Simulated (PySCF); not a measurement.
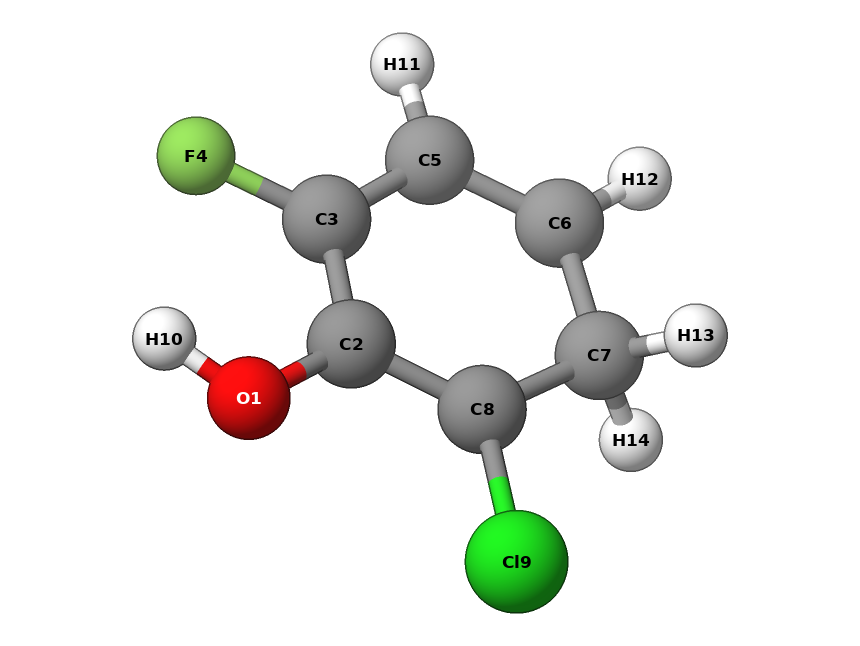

Charge 0, doublet. The geometry was computed by an optimisation with GFN2-xTB. No frequency run is at hand to confirm it as a minimum. Method: UKS B3LYP, pcH-1 on C Cl F H O, non-relativistic (PySCF 2.14.0). Fermi-contact and spin-dipolar terms alone, no spin-orbit part.

Which nucleus has the largest dipolar (anisotropic) hyperfine coupling?

Answer. 19F at F4: principal values −142.1, −114.2, 256.2 MHz.

List the isotropic and dipolar parts for the nuclei with the largest dipolar parts, one of each equivalent set.

```json
{"atom": "F4", "isotope": "19F", "a_iso (MHz)": "79.2", "dipolar part (MHz)": "−142.1, −114.2, 256.2"}
{"atom": "C3", "isotope": "13C", "a_iso (MHz)": "55.8", "dipolar part (MHz)": "−45.9, −45.1, 91.0"}
{"atom": "C8", "isotope": "13C", "a_iso (MHz)": "46.0", "dipolar part (MHz)": "−37.5, −35.5, 73.0"}
{"atom": "C6", "isotope": "13C", "a_iso (MHz)": "36.6", "dipolar part (MHz)": "−33.7, −31.5, 65.1"}
{"atom": "C2", "isotope": "13C", "a_iso (MHz)": "−39.9", "dipolar part (MHz)": "−23.9, 11.1, 12.8"}
{"atom": "C5", "isotope": "13C", "a_iso (MHz)": "−36.7", "dipolar part (MHz)": "−23.3, 10.3, 13.0"}
{"atom": "Cl9", "isotope": "35Cl", "a_iso (MHz)": "1.8", "dipolar part (MHz)": "−12.5, −6.7, 19.2"}
{"atom": "H12", "isotope": "1H", "a_iso (MHz)": "−28.2", "dipolar part (MHz)": "−15.8, −1.1, 16.9"}
```

Time and hardware: the PySCF run behind this (14 atoms in its input) took 81 s of wall time on one thread of Arm Neoverse V2, with a peak memory of 0.96 GiB. The host was shared with other jobs.
